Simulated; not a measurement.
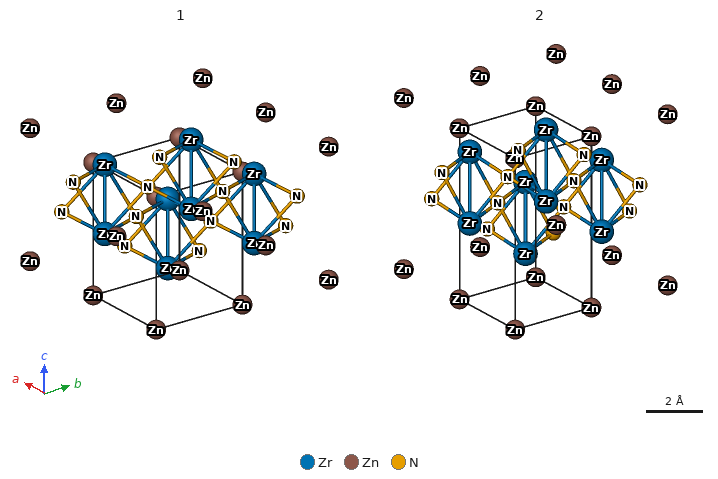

Two geometries of crystalline Zr$_{2}$ZnN$_{2}$ (a generated structure, set up in P4/mmm) (coarse preliminary run), drawn at one scale. One is the start of a relaxation, the other its converged end. Style: ball-and-stick. Shown: the cell of the calculation, repeated 2 × 2 × 1 with one cell outlined, from a free direction.

Computed with DFT PBE, scalar-relativistic, plane waves, PAW. Settings: plane-wave cutoff 420 eV; k-point mesh 4 × 4 × 4; occupations gaussian; smearing width 0.1 eV; no spin polarisation; cell and atoms relaxed; force threshold 0.04 eV/Å; at most 70 steps.

Q: Which geometry has the lower energy?

A: Structure 2 is the relaxed one. After 9 accepted moves (11 points after the start) the energy has fallen by 485 meV per atom. Largest force component: 6.1 eV/Å at the start, 0.022 eV/Å at the end. Pressure: −3.61 GPa at the start and 0.24 GPa at the end. The SCF was repeated twice at an unchanged geometry on a basis and grid sized afresh for the cell, which shifted the energy by 18.7 meV per atom at most. The largest moves relative to the cell, 0.34 Å, are those of Zr atoms. Zn and N stay in place. The drawn cell changes as follows: a = b 3.821 → 3.377 Å (−11.6 %), c 5.183 → 6.668 Å (+28.6 %); the volume changes by +0.5 %. Some distances before and after: Zr–Zr 2.488 → 3.878 Å, Zr–Zr 3.821 → 3.377 Å, N–Zr 2.338 → 2.190 Å, Zr–Zr 2.695 → 2.789 Å. Near contacts open: Zr–Zr (2.49 → 3.88 Å). Bond angles that change, for instance: Zr–N–Zr 70.4° → 79.1°, N–Zr–N 109.6° → 100.9°, Zr–N–Zr 109.6° → 100.9°. The space group stays P4/mmm (No. 123). The run took 35 s on 1 thread of Arm Neoverse V1 (shared host), peak memory 0.37 GiB.

Limits of the set-up: the k-point mesh may be coarse for a cell with partly filled bands.
